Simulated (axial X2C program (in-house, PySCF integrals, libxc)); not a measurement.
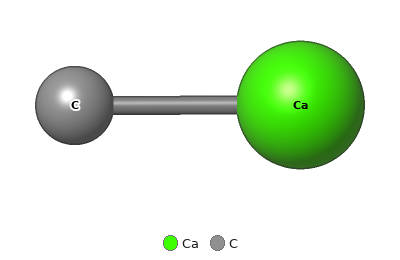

Fig. 1: The molecule at the reference distance of 2.378 Å.

**Relativistic diatomic calculation for CaC⁻**

- system: CaC⁻, single determinant with Ω = 3/2.
- method: HF, two-component X2C with atomic mean-field Coulomb and Gaunt terms, Ca dyall-acv3z, C dyall-av3z (cores contracted) (axial X2C program (in-house, PySCF integrals, libxc))

### Input
```
{"zs": [20, 6], "q": -1, "bas": ["dyall-acv3z", "dyall-av3z"], "levels": ["PBE0", "HF", "PBE"], "cc": true, "r0": 2.14, "thr": -2.0, "nmax": 90, "npts": 10, "nst": 2, "ntry": 6}
```

The line is the task of a batch: nuclear charges, charge, bases, the levels to run, a first guess of the distance and further settings. This report covers HF with spin-orbit coupling. The log is that of the reference distance 2.378 Å.

The run was one of a batch that the task file lists, launched with:
```bash
python <driver script> task.json out
```

### Output
```
two-component X2C + atomic mean field  HF
basis functions 179  fitting functions 684  grid points 5081
iter        total energy     max residual
   1       -717.276142519     1.71e-01
   2       -717.293143987     6.11e-03
   3       -717.294881505     1.17e-02
   4       -717.295157333     2.99e-03
   5       -717.295251388     1.43e-03
   6       -717.295281982     1.49e-03
   7       -717.295293912     4.57e-04
   8       -717.295298451     2.05e-04
   9       -717.295301851     4.43e-04
  10       -717.295305502     4.17e-04
  11       -717.295309131     2.50e-04
  12       -717.295312089     1.52e-04
  13       -717.295315828     2.97e-04
  14       -717.295333358     9.58e-04
  15       -717.295352039     1.93e-03
  16       -717.295380751     2.46e-03
  17       -717.295417832     5.97e-03
  18       -717.295601267     5.35e-03
  19       -717.295866999     5.61e-03
  20       -717.296162978     6.09e-03
  21       -717.296473662     6.12e-03
  22       -717.296783533     6.16e-03
  23       -717.298596053     5.04e-03
  24       -717.298949569     3.69e-03
  25       -717.299500391     3.16e-04
  26       -717.299506313     1.81e-04
  27       -717.299509667     2.02e-04
  28       -717.299511977     1.55e-04
  29       -717.299513004     7.20e-05
  30       -717.299513825     4.42e-05
  31       -717.299514008     3.10e-05
  32       -717.299514096     2.12e-05
  33       -717.299514142     1.35e-05
  34       -717.299514164     8.65e-06
  35       -717.299514173     5.81e-06
  36       -717.299514177     4.43e-06
  37       -717.299514179     3.34e-06
  38       -717.299514181     2.63e-06
converged
one-electron -1038.54829260  Coulomb 335.47001508  exact exchange -40.78659413  xc functional 0.00000000  nuclear repulsion 26.70364395  atomic mean-field constant -0.13828649
correlated 15  virtual 285  natural virtual 90  E(MP2) -0.366076027  MP2 remainder -0.029151814
iter   CCSD correlation   residual
   1     -0.366712122   1.50e-01
   2     -0.379112508   8.14e-02
   3     -0.380855149   4.37e-02
   4     -0.381386770   2.53e-02
   5     -0.381987113   1.17e-02
   6     -0.382221124   4.60e-03
   7     -0.382246866   1.81e-03
   8     -0.382232128   5.46e-04
   9     -0.382230238   2.28e-04
  10     -0.382231880   1.14e-04
  11     -0.382232498   6.09e-05
  12     -0.382232659   3.35e-05
  13     -0.382232191   1.79e-05
  14     -0.382232109   9.81e-06
  15     -0.382232154   5.62e-06
  16     -0.382232267   3.57e-06
  17     -0.382232324   1.83e-06
  18     -0.382232334   8.98e-07
(T) -0.011915993179212318  T1 0.0675  D1 0.1866  max T2 0.170
```

### The points of the curve

```csv
R (Å),E (hartree),"dipole (D; origin at the first atom, positive when the second is positive)",highest filled (eV),lowest empty (eV)
2.235,−717.294869,1.03,−0.98,1.85
2.307,−717.298002,0.60,−1.02,1.85
2.378,−717.299514,0.15,−1.06,1.85
2.461,−717.299728,−0.39,−1.11,1.85
2.545,−717.298711,−0.95,−1.16,1.85
```

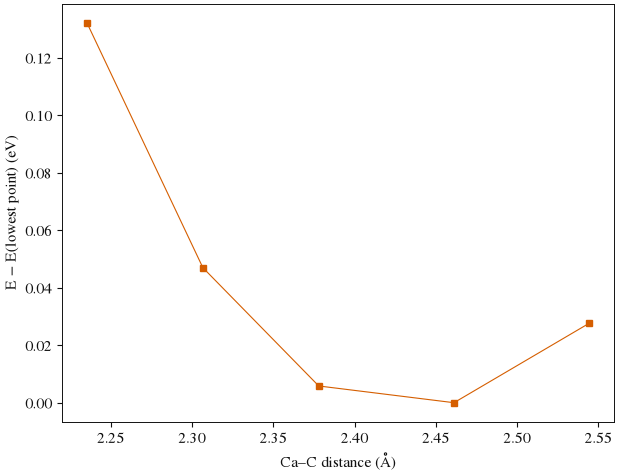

Fig. 2: Energy at 5 bond lengths, for one set of occupations held fixed; the line joins the points. A polynomial of degree 3 through 5 points gives rₑ = 2.431 Å, ωₑ = 398.7 cm⁻¹ and Bₑ = 0.3090 cm⁻¹. The minimum lies 2.01 eV below Ca + C⁻, each computed as one determinant at the same level.

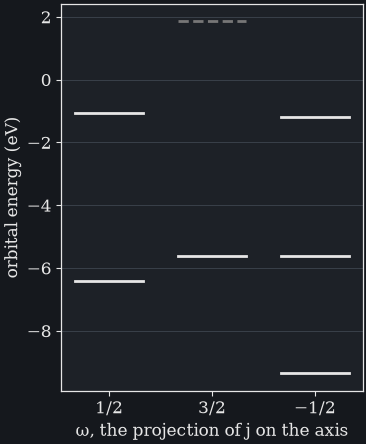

Fig. 3: Orbital energies near the frontier at 2.38 Å, filled (solid) and empty (dashed). The highest filled spinor (1/2; 56 % Ca s, 27 % Ca p) lies at −1.06 eV, the lowest empty one (3/2; 100 % Ca p) at 1.85 eV.

### Summary

- outcome: converged
- bond length rₑ: 2.431 Å
- ωₑ: 398.7 cm⁻¹
- energy at the minimum: −717.29981 hartree
- depth below the fragments: 2.01 eV
- hardware: 1 thread of Intel Xeon (Granite Rapids), 128 GiB of memory available, shared host
- wall time: 3.8 s
- peak memory: 0.96 GiB

### Notes

Hartree–Fock lacks correlation, so it usually binds too weakly. Limits: 5 of the 10 points asked for were kept.
